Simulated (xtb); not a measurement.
# ZnBAsH$_{4}$: geometry relaxation (part 3 of 3)

The same run, continued: ZnBAsH$_{4}$, SMILES B[AsH][ZnH]; GFN1-xTB, GBSA solvent thf (xtb 6.7.1). The starting geometry was optimised with GFN1-xTB.

Geometry of the input (Å):
```
B  -1.1826  0.5755  -0.8567
As -0.3408  0.0813  0.8069
Zn 1.4671  -1.3400  0.5307
H  -1.9522  -0.1717  -1.3823
H  -1.1759  1.6856  -1.2972
H  0.5388  1.2860  0.9742
H  2.6455  -2.1167  1.2245
```

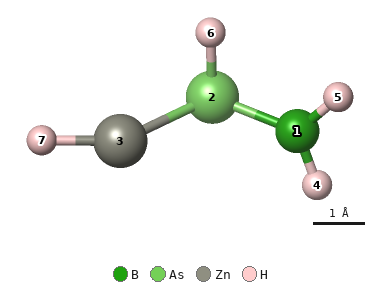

*The input geometry (ball-and-stick view, seen on its broad side; atoms are numbered from 1 in the order of the input). Sticks mark near contacts.*

### Key numbers

```tsv
quantity	value
outcome	converged
electrons treated	14
total energy	−6.709486 hartree
dispersion energy	−0.002005 hartree
solvation energy	−0.019764 hartree
basis functions	26
HOMO	−10.31 eV
LUMO	−7.45 eV
dipole moment	1.16 D
hardware	1 thread of Intel Xeon @ 2.70GHz, 189 GiB of memory available, shared host
peak memory	0.07 GiB
```

### Remarks

Settings noted for this run: method = gfn1-xtb; task = optimise; x = {"surface_grid": "tight"}; geo = {"prev": "A"}; sm = GBSA; solvent = thf.

Time and hardware: the xtb run behind this (7 atoms in its input) took 0.15 s of wall time on one thread of Intel Xeon at 2.7 GHz. The command was `xtb coord -c 0 --gfn 1 -I xtb.inp --gbsa thf --opt --parallel 1 > coord.out 2> xtb.err`. The machine was shared, so the time is rough.
